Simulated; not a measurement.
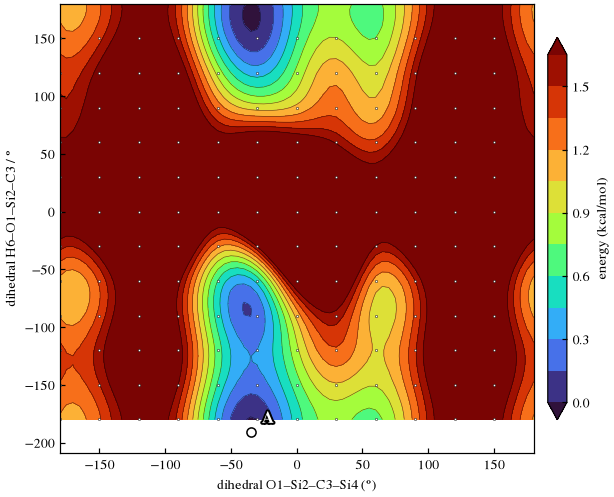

CH₇ClOSi₂, SMILES O[SiH2]C[SiH2]Cl. 
- Coordinates scanned: (1) dihedral O1–Si2–C3–Si4; (2) dihedral H6–O1–Si2–C3.
- Nothing is relaxed (all other coordinates rigid).
- Grid: 12 × 12 points.
- All energies are given in kcal/mol relative to the lowest grid point.
- Method: RHF/def2-SVP.

In the figure: filled contours, dots at the grid points, one colour for all values above the top of the scale, the well A. Between grid points the surface is interpolated.

> Estimate the position of the minimum and the force constants in these coordinates. Take the well at A.

The interpolated minimum is at dihedral O1–Si2–C3–Si4 ≈ −34°, dihedral H6–O1–Si2–C3 ≈ −191°. The curvatures there are about 0.2 eV/rad² and 0.058 eV/rad², with a cross term of about 0.006 eV/rad². Round the minimum the two coordinates are weakly coupled (coupling 0.06 in units of the two stiffnesses). (1 eV is 23.1 kcal/mol.)

Time and hardware: the run behind this (12 atoms in its input) took 9.6 min (wall time) on one thread of Arm Neoverse V1. The host was shared with other jobs. The program was a development build.
